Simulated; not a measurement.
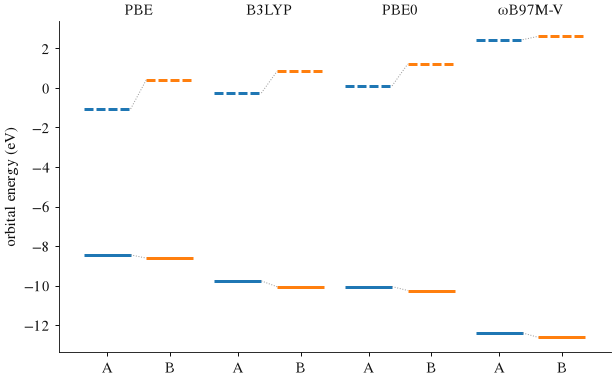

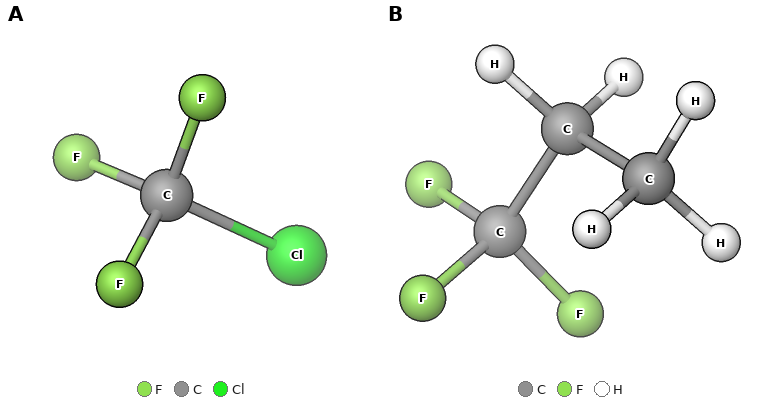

One change: A, CClF₃ (SMILES FC(F)(F)Cl), becomes B, C₃H₅F₃ (SMILES CCC(F)(F)F). Cl on C is replaced by C₂H₅. HOMO (solid) and LUMO (dashed) computed in def2-TZVPP at PBE0-D4/def2-TZVP geometries, both minima by their frequencies, gas phase. Empty levels above zero depend strongly on the basis.

> What does the change do to HOMO and LUMO?

PBE: the HOMO falls by 0.16 eV, the LUMO rises by 1.48 eV, and the separation goes from 7.39 to 9.03 eV. B3LYP: the HOMO falls by 0.29 eV, the LUMO rises by 1.10 eV, and the separation goes from 9.51 to 10.90 eV. PBE0: the HOMO falls by 0.20 eV, the LUMO rises by 1.11 eV, and the separation goes from 10.15 to 11.46 eV. ωB97M-V: the HOMO falls by 0.23 eV, the LUMO rises by 0.17 eV, and the separation goes from 14.84 to 15.24 eV.

> Do the functionals agree on the effect?

They agree on the direction for both levels; the HOMO shift lies between −0.29 and −0.16 eV and the LUMO shift between 0.17 and 1.48 eV, while the separations themselves differ by up to 7.5 eV between functionals.
